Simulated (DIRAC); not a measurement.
# PBE0/cc-pVDZ (ECP-SO, core potential, basis special Hg:cc-pVDZ-PP) run of Cl3Hg−

What is the energy difference between two shapes of Cl3Hg− at PBE0/cc-pVDZ (ECP-SO, core potential, basis special Hg:cc-pVDZ-PP)? 

Program for the calculation: DIRAC 26.1 (patched).

**1. The structure to begin with**

Cl3Hg− has 4 atoms, charge -1, and is taken as a singlet. The shape was relaxed beforehand at HF/ECP-SO.

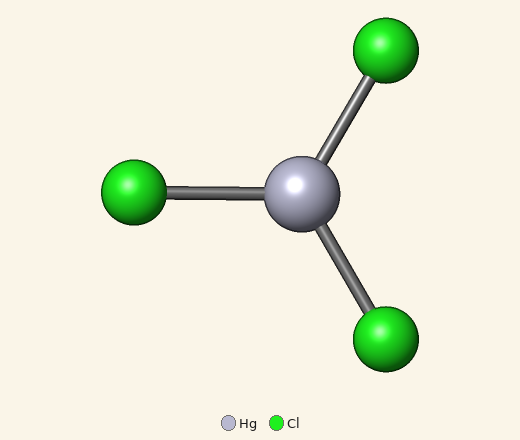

The structure, seen from a chosen angle (mercury light grey, chlorine green).

**2. A single-point energy at PBE0/cc-pVDZ (ECP-SO, core potential, basis special Hg:cc-pVDZ-PP)**

Contents of mol.mol:

```
DIRAC
Cl3Hg
cc-pVDZ
C   2 -1           A
       80.    1
Hg        0.00000000      0.00000000      0.00000000
LARGE BASIS cc-pVDZ-PP
ECPLIB ECPDS60MDFSO
       17.    3
Cl1       0.00000000      2.46905365      0.00000000
Cl2      -2.13826277     -1.23452682      0.00000000
Cl3       2.13826277     -1.23452682      0.00000000
LARGE BASIS cc-pVDZ
FINISH
```

Contents of dft.inp:

```
**DIRAC
.WAVE FUNCTION
.PROPERTIES
**HAMILTONIAN
.ECP
.DFT
PBE0
**WAVE FUNCTION
.SCF
**PROPERTIES
.DIPOLE
*END OF
```

Launch:

```bash
$ pam --inp=dft.inp --mol=mol.mol --noarch --mw=122 --aw=276
```

The log of the run:

```text
*************************************************************************
    ********************* DIRAC: No title specified !!! *********************
    *************************************************************************

 Jobs in this run:
   * Wave function
   * Properties

    **************************************************************************
    ************************** General DIRAC set-up **************************
    **************************************************************************

   CODATA Recommended Values of the Fundamental Physical Constants: 2022
 * The speed of light :        137.035999177
 * Running in two-component mode
 * Direct evaluation of the following two-electron integrals:
   - LL-integrals
 * Spherical transformation embedded in MO-transformation
   for large components
 * Transformation to scalar RKB basis embedded in
   MO-transformation for small components
 * Thresholds for linear dependence:
   Large components:   1.00D-06
   Small components:   1.00D-08
 * General print level   :   0

    *************************************************************************
    ****************** Output from HERMIT input processing ******************
    *************************************************************************

[... 230 lines left out ...]
   Nuclear repulsion energy                          :  325.892958109764 Hartree
[... 69 lines left out ...]
   to improve convergence (default value).
[... 2 lines left out ...]
 * Convergence on norm of error vector (gradient).
   Desired convergence:1.000D-07
[... 6 lines left out ...]
 * DIIS will be activated when convergence reaches : 1.00D+20
[... 22 lines left out ...]
 * Dipole origin   (a.u.):      0.0000000000      0.0000000000      0.0000000000
[... 92 lines left out ...]
   DFT exchange-correlation energy:               =       -70.2333935733374943
[... 16 lines left out ...]
* Convergence on norm of error vector (gradient).
[... 1 line left out ...]
  Allowed convergence:1.000D-06
[... 3 lines left out ...]
* EVCVAL - convergence in error vector (gradient)
[... 19 lines left out ...]
   Electronic energy                        :    -1859.7953828921882
[... 5 lines left out ...]
   Total energy                             :    -1533.9024247824241
[... 39 lines left out ...]
    Dipole length: X :     0.00000000E+00 a.u.      s0 = T   t0 = F
    Dipole length: Y :    -0.20032476E-04 a.u.      s0 = F   t0 = F
    Dipole length: Z :     0.00000000E+00 a.u.      s0 = T   t0 = F
    ---------------------------------------------------------------------------
    s0 = T : Expectation value zero by point group symmetry.
    t0 = T : Expectation value zero by time reversal symmetry.
----------------------------------------------------------------------------
* Dipole moment:

          Electronic               Nuclear                  Total
          contribution             contribution             contribution
----------------------------------------------------------------------------
x         0.00000000 Debye         0.00000000 Debye         0.00000000 Debye
y        -0.00005092 Debye         0.00000054 Debye        -0.00005038 Debye
z         0.00000000 Debye         0.00000000 Debye         0.00000000 Debye
----------------------------------------------------------------------------
x         0.00000000 a.u.          0.00000000 a.u.          0.00000000 a.u.
y        -0.00002003 a.u.          0.00000021 a.u.         -0.00001982 a.u.
z         0.00000000 a.u.          0.00000000 a.u.          0.00000000 a.u.
----------------------------------------------------------------------------

 1 a.u. =   2.54174647 Debye

 * Closing HDF5 checkpoint file
    - Checkpoint file contains all required data, can be used for restarts
    - Checkpoint file closed

*****************************************************
********** E N D   of   D I R A C  output  **********
*****************************************************

>>>> Total WALL time used in DIRAC: 44s
```

Wall time 44 s (1 thread of Intel Xeon Platinum 8375C at 2.90GHz (Ice Lake), shared host); peak memory 0.072 GiB.

**3. The distorted shape, same level**

Contents of Cl3Hg.mol:

```
DIRAC
Cl3Hg

C   2 -1 0         A
       80.    1
Hg       -0.02251500      0.03227500     -0.01276400
LARGE BASIS cc-pVDZ-PP
ECPLIB ECPDS60MDFSO
       17.    3
Cl1       0.02316900      2.29197600      0.01101900
Cl2      -2.01140200     -1.21494000     -0.01690500
Cl3       1.99625500     -1.13238400     -0.04652500
LARGE BASIS cc-pVDZ
FINISH
```

Contents of run.inp:

```
# energy
**DIRAC
.TITLE
 Cl3Hg
.WAVE FUNCTION
.PROPERTIES
**HAMILTONIAN
.ECP
.DFT
PBE0
**WAVE FUNCTION
.SCF
**PROPERTIES
.DIPOLE
**END OF INPUT
```

Launch:

```bash
$ pam --inp=run.inp --mol=Cl3Hg.mol --noarch --mw=122 --aw=276
```

The log of the run:

```text
**************************************************************************
    *********************************  Cl3Hg *********************************
    **************************************************************************

 Jobs in this run:
   * Wave function
   * Properties

    **************************************************************************
    ************************** General DIRAC set-up **************************
    **************************************************************************

   CODATA Recommended Values of the Fundamental Physical Constants: 2022
 * The speed of light :        137.035999177
 * Running in two-component mode
 * Direct evaluation of the following two-electron integrals:
   - LL-integrals
 * Spherical transformation embedded in MO-transformation
   for large components
 * Transformation to scalar RKB basis embedded in
   MO-transformation for small components
 * Thresholds for linear dependence:
   Large components:   1.00D-06
   Small components:   1.00D-08
 * General print level   :   0

    *************************************************************************
    ****************** Output from HERMIT input processing ******************
    *************************************************************************

[... 140 lines left out ...]
   Nuclear repulsion energy                          :  347.992810142372 Hartree
[... 69 lines left out ...]
   to improve convergence (default value).
[... 2 lines left out ...]
 * Convergence on norm of error vector (gradient).
   Desired convergence:1.000D-07
[... 6 lines left out ...]
 * DIIS will be activated when convergence reaches : 1.00D+20
[... 22 lines left out ...]
 * Dipole origin   (a.u.):      0.0000000000      0.0000000000      0.0000000000
[... 92 lines left out ...]
   DFT exchange-correlation energy:               =       -70.7032329893195595
[... 16 lines left out ...]
* Convergence on norm of error vector (gradient).
[... 1 line left out ...]
  Allowed convergence:1.000D-06
[... 3 lines left out ...]
* EVCVAL - convergence in error vector (gradient)
[... 19 lines left out ...]
   Electronic energy                        :    -1881.8847650147411
[... 5 lines left out ...]
   Total energy                             :    -1533.8919548723693
[... 40 lines left out ...]
    Dipole length: X :     0.572194618910 a.u.      s0 = F   t0 = F
    Dipole length: Y :     0.756572597767 a.u.      s0 = F   t0 = F
    Dipole length: Z :     2.203590236486 a.u.      s0 = F   t0 = F
    ---------------------------------------------------------------------------
    s0 = T : Expectation value zero by point group symmetry.
    t0 = T : Expectation value zero by time reversal symmetry.
----------------------------------------------------------------------------
* Dipole moment:

          Electronic               Nuclear                  Total
          contribution             contribution             contribution
----------------------------------------------------------------------------
x         1.45437365 Debye        -1.50785084 Debye        -0.05347719 Debye
y         1.92301573 Debye        -1.41894352 Debye         0.50407221 Debye
z         5.60096771 Debye        -5.50575506 Debye         0.09521265 Debye
----------------------------------------------------------------------------
x         0.57219462 a.u.         -0.59323416 a.u.         -0.02103954 a.u.
y         0.75657260 a.u.         -0.55825533 a.u.          0.19831726 a.u.
z         2.20359024 a.u.         -2.16613070 a.u.          0.03745954 a.u.
----------------------------------------------------------------------------

 1 a.u. =   2.54174647 Debye

 * Closing HDF5 checkpoint file
    - Checkpoint file contains all required data, can be used for restarts
    - Checkpoint file closed

*****************************************************
********** E N D   of   D I R A C  output  **********
*****************************************************

>>>> Total WALL time used in DIRAC: 1min32s
```

Wall time 92 s (1 thread of Intel Xeon Platinum 8375C at 2.90GHz (Ice Lake), shared host); peak memory 0.075 GiB.

**4. Results**

Level: PBE0/cc-pVDZ (ECP-SO, core potential, basis special Hg:cc-pVDZ-PP).

| quantity | value |
| --- | --- |
| first shape: total energy | -1533.90242 Eh |
| first shape: HOMO energy | -3.63 eV |
| first shape: LUMO energy | 1.89 eV |
| first shape: HOMO–LUMO gap | 5.52 eV |
| distorted shape: total energy | -1533.89195 Eh |
| distorted shape: HOMO energy | -3.18 eV |
| distorted shape: LUMO energy | 3.18 eV |
| distorted shape: HOMO–LUMO gap | 6.36 eV |
| energy change with the atoms displaced | 0.285 eV |

**Reading.** With the atoms displaced the energy rises by 0.28 eV (27.5 kJ/mol). The first shape isn't relaxed at this level, so the change isn't measured from a minimum.
